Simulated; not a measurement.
## Molecular dynamics, with input and output: BNH4BrF (part 1 of 3)

The run: molecular dynamics of BNH4BrF. Method and program: RKS PBE/def2-SVP.

It belongs to a series of runs on one base structure; here: dynamics from the highest image of the converged band. Figures and captions count atoms from 1; the log counts them from 0 in places.

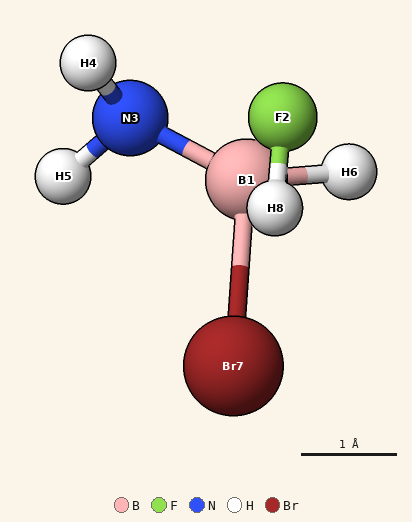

**Figure 1.** The starting structure (ball-and-stick view, seen at a tilt; atoms are numbered from 1 in the order of the input).

The input:
```yaml
crystal:
  periodic: [false, false, false]
  atoms:
    - { symbol: B, position_ang: [0.028596, 0.429277, -0.19275] }
    - { symbol: F, position_ang: [0.098639, -0.280189, 1.477916] }
    - { symbol: "N", position_ang: [1.180853, -0.10456, -0.866905] }
    - { symbol: H, position_ang: [1.827978, -0.647833, -0.289303] }
    - { symbol: H, position_ang: [1.716314, 0.575063, -1.414553] }
    - { symbol: H, position_ang: [-1.135103, 0.250589, -0.473336] }
    - { symbol: Br, position_ang: [0.189234, 2.382769, 0.659308] }
    - { symbol: H, position_ang: [0.16309, 0.677485, 1.761922] }
basis:
  gaussian: { orbitals: def2-SVP }
hamiltonian:
  xc: pbe
md:
  timestep: 0.5
  n_steps: 200
  ensemble: nve
  temperature: 100.0
  initial_velocities: maxwell_boltzmann
  seed: 4221
```

Launch command:
```bash
dft run input.yaml --threads 2 --pin off --max-ram 3072MiB --backend cpu --events-out ev --progress --plain --runs-dir out
```

Output:
```
Engine: dft, aarch64-unknown-linux-gnu
Functional definition: PBE
  parameter kappa = 0.804
  parameter beta = 0.06672455060314922
  exchange = pbe_x(kappa = kappa, mu = beta*pi^2/3)
  correlation = pbe_c(beta = beta)
1051 factors; their error is unknown
mean field evaluation 1: about -74959.9438 eV, gradient 6.1e1 eV
mean field evaluation 2: about -74931.3944 eV, gradient 1.2e2 eV
mean field evaluation 4: about -74967.4596 eV, gradient 7.0e0 eV
mean field evaluation 8: about -74967.5602 eV, gradient 1.3e-1 eV
mean field evaluation 16: about -74967.4787 eV, gradient 1.3e-4 eV
mean field -74967.47871279 eV, -2755.0040279128 hartree, gradient 4.4e-5 eV, S^2 0.000000; 0 other end points of the search recorded, 0 dependent functions left out
the calculation of the forces begins
reference -74967.47874321 eV, -2755.0040290307 hartree; 30, 30 occupied and 64, 64 virtual orbitals, 1051 factors
md step     0: t =     0.00 fs  T =   100.0 K  F+E_penalty+E_count = -74967.47871279 eV  E_kin = 0.077556 eV  conserved = -74967.40115679 eV  (27 SCF iters)
these checks for a lower state are left out or cut short: starts, cluster_reference, orbital_swaps, neighbouring_geometries, increment
1051 factors; their error is unknown
mean field -74967.47721075 eV, -2755.0039727141 hartree, gradient 2.0e-5 eV, S^2 0.000000; 0 other end points of the search recorded, 0 dependent functions left out
the calculation of the forces begins
reference -74967.47724110 eV, -2755.0039738294 hartree; 30, 30 occupied and 64, 64 virtual orbitals, 1051 factors
md step     1: t =     0.50 fs  T =    98.1 K  F+E_penalty+E_count = -74967.47721075 eV  E_kin = 0.076073 eV  conserved = -74967.40113822 eV  (29 SCF iters)
[... from here on the SCF iterations and repeated set-up lines of each step are left out, up to the last step ...]
md step     2: t =     1.00 fs  T =    92.8 K  F+E_penalty+E_count = -74967.47309415 eV  E_kin = 0.072009 eV  conserved = -74967.40108540 eV  (29 SCF iters)
md step     3: t =     1.50 fs  T =    85.3 K  F+E_penalty+E_count = -74967.46719054 eV  E_kin = 0.066178 eV  conserved = -74967.40101226 eV  (28 SCF iters)
md step     4: t =     2.00 fs  T =    77.0 K  F+E_penalty+E_count = -74967.46063957 eV  E_kin = 0.059699 eV  conserved = -74967.40094030 eV  (29 SCF iters)
md step     5: t =     2.50 fs  T =    69.2 K  F+E_penalty+E_count = -74967.45456278 eV  E_kin = 0.053673 eV  conserved = -74967.40089026 eV  (30 SCF iters)
md step     6: t =     3.00 fs  T =    63.0 K  F+E_penalty+E_count = -74967.44974225 eV  E_kin = 0.048868 eV  conserved = -74967.40087472 eV  (29 SCF iters)
md step     7: t =     3.50 fs  T =    58.7 K  F+E_penalty+E_count = -74967.44642646 eV  E_kin = 0.045533 eV  conserved = -74967.40089341 eV  (29 SCF iters)
md step     8: t =     4.00 fs  T =    56.0 K  F+E_penalty+E_count = -74967.44433305 eV  E_kin = 0.043399 eV  conserved = -74967.40093422 eV  (29 SCF iters)
md step     9: t =     4.50 fs  T =    54.0 K  F+E_penalty+E_count = -74967.44283306 eV  E_kin = 0.041854 eV  conserved = -74967.40097907 eV  (29 SCF iters)
md step    10: t =     5.00 fs  T =    51.9 K  F+E_penalty+E_count = -74967.44122845 eV  E_kin = 0.040217 eV  conserved = -74967.40101125 eV  (29 SCF iters)
md step    11: t =     5.50 fs  T =    49.0 K  F+E_penalty+E_count = -74967.43901029 eV  E_kin = 0.037989 eV  conserved = -74967.40102144 eV  (29 SCF iters)
md step    12: t =     6.00 fs  T =    45.1 K  F+E_penalty+E_count = -74967.43600911 eV  E_kin = 0.035000 eV  conserved = -74967.40100863 eV  (30 SCF iters)
md step    13: t =     6.50 fs  T =    40.5 K  F+E_penalty+E_count = -74967.43241085 eV  E_kin = 0.031432 eV  conserved = -74967.40097933 eV  (30 SCF iters)
md step    14: t =     7.00 fs  T =    35.7 K  F+E_penalty+E_count = -74967.42865957 eV  E_kin = 0.027716 eV  conserved = -74967.40094356 eV  (28 SCF iters)
md step    15: t =     7.50 fs  T =    31.5 K  F+E_penalty+E_count = -74967.42530472 eV  E_kin = 0.024394 eV  conserved = -74967.40091097 eV  (29 SCF iters)
md step    16: t =     8.00 fs  T =    28.3 K  F+E_penalty+E_count = -74967.42285238 eV  E_kin = 0.021964 eV  conserved = -74967.40088800 eV  (29 SCF iters)
md step    17: t =     8.50 fs  T =    26.8 K  F+E_penalty+E_count = -74967.42166366 eV  E_kin = 0.020787 eV  conserved = -74967.40087693 eV  (30 SCF iters)
md step    18: t =     9.00 fs  T =    27.1 K  F+E_penalty+E_count = -74967.42191589 eV  E_kin = 0.021039 eV  conserved = -74967.40087661 eV  (28 SCF iters)
md step    19: t =     9.50 fs  T =    29.3 K  F+E_penalty+E_count = -74967.42361595 eV  E_kin = 0.022731 eV  conserved = -74967.40088490 eV  (29 SCF iters)
md step    20: t =    10.00 fs  T =    33.2 K  F+E_penalty+E_count = -74967.42663494 eV  E_kin = 0.025735 eV  conserved = -74967.40090001 eV  (29 SCF iters)
md step    21: t =    10.50 fs  T =    38.4 K  F+E_penalty+E_count = -74967.43073455 eV  E_kin = 0.029813 eV  conserved = -74967.40092162 eV  (30 SCF iters)
md step    22: t =    11.00 fs  T =    44.6 K  F+E_penalty+E_count = -74967.43556919 eV  E_kin = 0.034618 eV  conserved = -74967.40095083 eV  (29 SCF iters)
md step    23: t =    11.50 fs  T =    51.2 K  F+E_penalty+E_count = -74967.44067433 eV  E_kin = 0.039687 eV  conserved = -74967.40098711 eV  (29 SCF iters)
md step    24: t =    12.00 fs  T =    57.3 K  F+E_penalty+E_count = -74967.44547953 eV  E_kin = 0.044454 eV  conserved = -74967.40102588 eV  (29 SCF iters)
md step    25: t =    12.50 fs  T =    62.3 K  F+E_penalty+E_count = -74967.44938274 eV  E_kin = 0.048325 eV  conserved = -74967.40105794 eV  (29 SCF iters)
md step    26: t =    13.00 fs  T =    65.5 K  F+E_penalty+E_count = -74967.45189289 eV  E_kin = 0.050821 eV  conserved = -74967.40107215 eV  (29 SCF iters)
md step    27: t =    13.50 fs  T =    66.7 K  F+E_penalty+E_count = -74967.45279920 eV  E_kin = 0.051739 eV  conserved = -74967.40106053 eV  (30 SCF iters)
md step    28: t =    14.00 fs  T =    66.1 K  F+E_penalty+E_count = -74967.45228968 eV  E_kin = 0.051266 eV  conserved = -74967.40102333 eV  (29 SCF iters)
md step    29: t =    14.50 fs  T =    64.4 K  F+E_penalty+E_count = -74967.45094485 eV  E_kin = 0.049974 eV  conserved = -74967.40097066 eV  (29 SCF iters)
md step    30: t =    15.00 fs  T =    62.7 K  F+E_penalty+E_count = -74967.44958072 eV  E_kin = 0.048661 eV  conserved = -74967.40091979 eV  (29 SCF iters)
md step    31: t =    15.50 fs  T =    62.0 K  F+E_penalty+E_count = -74967.44898388 eV  E_kin = 0.048095 eV  conserved = -74967.40088865 eV  (30 SCF iters)
md step    32: t =    16.00 fs  T =    62.9 K  F+E_penalty+E_count = -74967.44963654 eV  E_kin = 0.048748 eV  conserved = -74967.40088881 eV  (30 SCF iters)
md step    33: t =    16.50 fs  T =    65.3 K  F+E_penalty+E_count = -74967.45153877 eV  E_kin = 0.050618 eV  conserved = -74967.40092082 eV  (29 SCF iters)
md step    34: t =    17.00 fs  T =    68.6 K  F+E_penalty+E_count = -74967.45419690 eV  E_kin = 0.053222 eV  conserved = -74967.40097456 eV  (30 SCF iters)
md step    35: t =    17.50 fs  T =    71.9 K  F+E_penalty+E_count = -74967.45677788 eV  E_kin = 0.055745 eV  conserved = -74967.40103311 eV  (29 SCF iters)
md step    36: t =    18.00 fs  T =    73.9 K  F+E_penalty+E_count = -74967.45837018 eV  E_kin = 0.057292 eV  conserved = -74967.40107867 eV  (30 SCF iters)
md step    37: t =    18.50 fs  T =    73.7 K  F+E_penalty+E_count = -74967.45826072 eV  E_kin = 0.057163 eV  conserved = -74967.40109797 eV  (29 SCF iters)
md step    38: t =    19.00 fs  T =    71.0 K  F+E_penalty+E_count = -74967.45614393 eV  E_kin = 0.055058 eV  conserved = -74967.40108571 eV  (29 SCF iters)
md step    39: t =    19.50 fs  T =    66.0 K  F+E_penalty+E_count = -74967.45220748 eV  E_kin = 0.051162 eV  conserved = -74967.40104552 eV  (30 SCF iters)
md step    40: t =    20.00 fs  T =    59.4 K  F+E_penalty+E_count = -74967.44707769 eV  E_kin = 0.046089 eV  conserved = -74967.40098861 eV  (29 SCF iters)
md step    41: t =    20.50 fs  T =    52.5 K  F+E_penalty+E_count = -74967.44164492 eV  E_kin = 0.040715 eV  conserved = -74967.40093037 eV  (29 SCF iters)
md step    42: t =    21.00 fs  T =    46.3 K  F+E_penalty+E_count = -74967.43682348 eV  E_kin = 0.035938 eV  conserved = -74967.40088538 eV  (29 SCF iters)
md step    43: t =    21.50 fs  T =    41.9 K  F+E_penalty+E_count = -74967.43332112 eV  E_kin = 0.032458 eV  conserved = -74967.40086358 eV  (30 SCF iters)
md step    44: t =    22.00 fs  T =    39.5 K  F+E_penalty+E_count = -74967.43148642 eV  E_kin = 0.030620 eV  conserved = -74967.40086684 eV  (29 SCF iters)
md step    45: t =    22.50 fs  T =    39.2 K  F+E_penalty+E_count = -74967.43127524 eV  E_kin = 0.030385 eV  conserved = -74967.40089022 eV  (29 SCF iters)
md step    46: t =    23.00 fs  T =    40.5 K  F+E_penalty+E_count = -74967.43232662 eV  E_kin = 0.031402 eV  conserved = -74967.40092467 eV  (30 SCF iters)
md step    47: t =    23.50 fs  T =    42.7 K  F+E_penalty+E_count = -74967.43410430 eV  E_kin = 0.033144 eV  conserved = -74967.40096077 eV  (30 SCF iters)
md step    48: t =    24.00 fs  T =    45.2 K  F+E_penalty+E_count = -74967.43604877 eV  E_kin = 0.035058 eV  conserved = -74967.40099049 eV  (29 SCF iters)
md step    49: t =    24.50 fs  T =    47.3 K  F+E_penalty+E_count = -74967.43770320 eV  E_kin = 0.036694 eV  conserved = -74967.40100879 eV  (30 SCF iters)
md step    50: t =    25.00 fs  T =    48.7 K  F+E_penalty+E_count = -74967.43879710 eV  E_kin = 0.037784 eV  conserved = -74967.40101271 eV  (29 SCF iters)
md step    51: t =    25.50 fs  T =    49.4 K  F+E_penalty+E_count = -74967.43929313 eV  E_kin = 0.038292 eV  conserved = -74967.40100109 eV  (30 SCF iters)
md step    52: t =    26.00 fs  T =    49.5 K  F+E_penalty+E_count = -74967.43940076 eV  E_kin = 0.038426 eV  conserved = -74967.40097515 eV  (30 SCF iters)
md step    53: t =    26.50 fs  T =    49.8 K  F+E_penalty+E_count = -74967.43955224 eV  E_kin = 0.038613 eV  conserved = -74967.40093897 eV  (29 SCF iters)
md step    54: t =    27.00 fs  T =    50.8 K  F+E_penalty+E_count = -74967.44033193 eV  E_kin = 0.039432 eV  conserved = -74967.40090011 eV  (30 SCF iters)
md step    55: t =    27.50 fs  T =    53.5 K  F+E_penalty+E_count = -74967.44235529 eV  E_kin = 0.041487 eV  conserved = -74967.40086836 eV  (30 SCF iters)
md step    56: t =    28.00 fs  T =    58.4 K  F+E_penalty+E_count = -74967.44611674 eV  E_kin = 0.045264 eV  conserved = -74967.40085309 eV  (29 SCF iters)
md step    57: t =    28.50 fs  T =    65.7 K  F+E_penalty+E_count = -74967.45184703 eV  E_kin = 0.050987 eV  conserved = -74967.40085995 eV  (30 SCF iters)
md step    58: t =    29.00 fs  T =    75.5 K  F+E_penalty+E_count = -74967.45942868 eV  E_kin = 0.058540 eV  conserved = -74967.40088887 eV  (29 SCF iters)
md step    59: t =    29.50 fs  T =    87.0 K  F+E_penalty+E_count = -74967.46839915 eV  E_kin = 0.067465 eV  conserved = -74967.40093419 eV  (30 SCF iters)
md step    60: t =    30.00 fs  T =    99.3 K  F+E_penalty+E_count = -74967.47803809 eV  E_kin = 0.077051 eV  conserved = -74967.40098668 eV  (30 SCF iters)
md step    61: t =    30.50 fs  T =   111.5 K  F+E_penalty+E_count = -74967.48750824 eV  E_kin = 0.086472 eV  conserved = -74967.40103665 eV  (30 SCF iters)
md step    62: t =    31.00 fs  T =   122.4 K  F+E_penalty+E_count = -74967.49600972 eV  E_kin = 0.094934 eV  conserved = -74967.40107530 eV  (30 SCF iters)
md step    63: t =    31.50 fs  T =   131.3 K  F+E_penalty+E_count = -74967.50292189 eV  E_kin = 0.101826 eV  conserved = -74967.40109584 eV  (29 SCF iters)
md step    64: t =    32.00 fs  T =   137.7 K  F+E_penalty+E_count = -74967.50791436 eV  E_kin = 0.106820 eV  conserved = -74967.40109426 eV  (30 SCF iters)
md step    65: t =    32.50 fs  T =   141.8 K  F+E_penalty+E_count = -74967.51101283 eV  E_kin = 0.109943 eV  conserved = -74967.40107031 eV  (29 SCF iters)
md step    66: t =    33.00 fs  T =   143.9 K  F+E_penalty+E_count = -74967.51260328 eV  E_kin = 0.111575 eV  conserved = -74967.40102829 eV  (29 SCF iters)
md step    67: t =    33.50 fs  T =   144.9 K  F+E_penalty+E_count = -74967.51336388 eV  E_kin = 0.112387 eV  conserved = -74967.40097659 eV  (30 SCF iters)
md step    68: t =    34.00 fs  T =   146.0 K  F+E_penalty+E_count = -74967.51413026 eV  E_kin = 0.113204 eV  conserved = -74967.40092611 eV  (30 SCF iters)
md step    69: t =    34.50 fs  T =   148.1 K  F+E_penalty+E_count = -74967.51571916 eV  E_kin = 0.114831 eV  conserved = -74967.40088814 eV  (30 SCF iters)
md step    70: t =    35.00 fs  T =   152.0 K  F+E_penalty+E_count = -74967.51874777 eV  E_kin = 0.117876 eV  conserved = -74967.40087155 eV  (29 SCF iters)
md step    71: t =    35.50 fs  T =   158.1 K  F+E_penalty+E_count = -74967.52349093 eV  E_kin = 0.122610 eV  conserved = -74967.40088061 eV  (28 SCF iters)
md step    72: t =    36.00 fs  T =   166.2 K  F+E_penalty+E_count = -74967.52981209 eV  E_kin = 0.128898 eV  conserved = -74967.40091387 eV  (29 SCF iters)
md step    73: t =    36.50 fs  T =   175.6 K  F+E_penalty+E_count = -74967.53718902 eV  E_kin = 0.136226 eV  conserved = -74967.40096316 eV  (30 SCF iters)
md step    74: t =    37.00 fs  T =   185.4 K  F+E_penalty+E_count = -74967.54484125 eV  E_kin = 0.143826 eV  conserved = -74967.40101541 eV  (29 SCF iters)
md step    75: t =    37.50 fs  T =   194.5 K  F+E_penalty+E_count = -74967.55193897 eV  E_kin = 0.150883 eV  conserved = -74967.40105549 eV  (30 SCF iters)
md step    76: t =    38.00 fs  T =   202.2 K  F+E_penalty+E_count = -74967.55784876 eV  E_kin = 0.156780 eV  conserved = -74967.40106922 eV  (30 SCF iters)
md step    77: t =    38.50 fs  T =   208.0 K  F+E_penalty+E_count = -74967.56235378 eV  E_kin = 0.161305 eV  conserved = -74967.40104891 eV  (30 SCF iters)
md step    78: t =    39.00 fs  T =   212.5 K  F+E_penalty+E_count = -74967.56577155 eV  E_kin = 0.164774 eV  conserved = -74967.40099706 eV  (29 SCF iters)
md step    79: t =    39.50 fs  T =   216.6 K  F+E_penalty+E_count = -74967.56891351 eV  E_kin = 0.167986 eV  conserved = -74967.40092720 eV  (29 SCF iters)
md step    80: t =    40.00 fs  T =   221.8 K  F+E_penalty+E_count = -74967.57287439 eV  E_kin = 0.172014 eV  conserved = -74967.40086065 eV  (29 SCF iters)
md step    81: t =    40.50 fs  T =   229.4 K  F+E_penalty+E_count = -74967.57870406 eV  E_kin = 0.177885 eV  conserved = -74967.40081954 eV  (30 SCF iters)
md step    82: t =    41.00 fs  T =   240.1 K  F+E_penalty+E_count = -74967.58706906 eV  E_kin = 0.186250 eV  conserved = -74967.40081863 eV  (30 SCF iters)
md step    83: t =    41.50 fs  T =   254.2 K  F+E_penalty+E_count = -74967.59802789 eV  E_kin = 0.197168 eV  conserved = -74967.40085958 eV  (30 SCF iters)
md step    84: t =    42.00 fs  T =   270.9 K  F+E_penalty+E_count = -74967.61100575 eV  E_kin = 0.210075 eV  conserved = -74967.40093039 eV  (30 SCF iters)
md step    85: t =    42.50 fs  T =   288.8 K  F+E_penalty+E_count = -74967.62497551 eV  E_kin = 0.223965 eV  conserved = -74967.40101072 eV  (30 SCF iters)
md step    86: t =    43.00 fs  T =   306.5 K  F+E_penalty+E_count = -74967.63876849 eV  E_kin = 0.237689 eV  conserved = -74967.40107941 eV  (30 SCF iters)
md step    87: t =    43.50 fs  T =   322.7 K  F+E_penalty+E_count = -74967.65139606 eV  E_kin = 0.250275 eV  conserved = -74967.40112143 eV  (30 SCF iters)
md step    88: t =    44.00 fs  T =   336.7 K  F+E_penalty+E_count = -74967.66227509 eV  E_kin = 0.261143 eV  conserved = -74967.40113213 eV  (30 SCF iters)
md step    89: t =    44.50 fs  T =   348.4 K  F+E_penalty+E_count = -74967.67130047 eV  E_kin = 0.270184 eV  conserved = -74967.40111605 eV  (30 SCF iters)
```

The PBE/def2-SVP dynamics run behind this (8 atoms in its input) needed 5.1 min of wall time on 2 threads of Arm Neoverse V1, with a peak memory of 0.12 GiB. The host was shared, so the time is rough. The program was a development build.
